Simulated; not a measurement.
The calculation's input:

```
crystal:
  periodic: [false, false, false]
  atoms:
    - {symbol: Si, position_ang: [-0.659435, -0.578643, 0.243082]}
    - {symbol: F, position_ang: [2.278952, 0.310238, 1.546349]}
    - {symbol: H, position_ang: [-2.000370, -1.224899, 0.262022]}
    - {symbol: H, position_ang: [-0.107314, -0.797709, 1.626405]}
    - {symbol: Si, position_ang: [-0.861312, 1.737913, -0.105311]}
    - {symbol: H, position_ang: [1.471359, -0.091880, 1.764808]}
    - {symbol: C, position_ang: [0.473486, -1.398568, -1.000202]}
    - {symbol: H, position_ang: [-0.263685, 2.494570, 1.025776]}
    - {symbol: H, position_ang: [-2.292536, 2.123592, -0.232700]}
    - {symbol: H, position_ang: [-0.157729, 2.115120, -1.360918]}
    - {symbol: H, position_ang: [0.087015, -1.266766, -2.013128]}
    - {symbol: H, position_ang: [0.561680, -2.469014, -0.802773]}
    - {symbol: H, position_ang: [1.469788, -0.954053, -0.953409]}
basis:
  gaussian: {orbitals: def2-TZVPP}
hamiltonian: {xc: pbe0, dispersion: d4}
output: {orbitals: {seedname: orbitals}}
```

Launched as:

```sh
dft run in.yaml --threads 8 --pin off --events-out ev --progress --plain --max-ram 19148MiB
```

The product side of a reaction path; geometry: PBE0-D4/def2-TZVP; a saddle point, not a minimum.

The calculation used RKS PBE0-D4/def2-TZVPP.

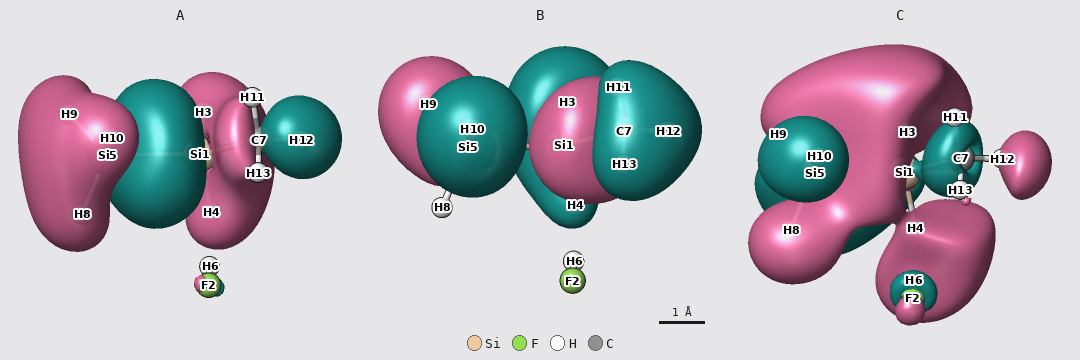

CH8Si2···HF. Three frontier orbitals at ±0.05 Å⁻³ᐟ² (teal and pink are the two phases), in no order.

Order the three orbitals by energy and name them.

Answer. B is the HOMO−1 (−9.43 eV). Its weight (Hirshfeld) is mainly on C7 (about 25 %), Si1 (about 25 %), H3 (about 15 %), Si5 (about 10 %), H10 (about 10 %) and H9 (about 5 %). A is the HOMO (−8.32 eV). It lies mainly on Si5 (about 35 %), Si1 (about 35 %) and C7 (about 5 %). C is the LUMO (−0.37 eV). It lies mainly on Si1 (about 35 %), Si5 (about 25 %), C7 (about 5 %) and H4 (about 5 %).

What is the HOMO–LUMO gap?

Answer. 7.95 eV between the orbital energies.

Cost: the PBE0-D4/def2-TZVPP run behind this (13 atoms in its input) needed 1 s on 8 threads of Intel Xeon 6975P-C. The host was shared with other jobs. The program was a development build.
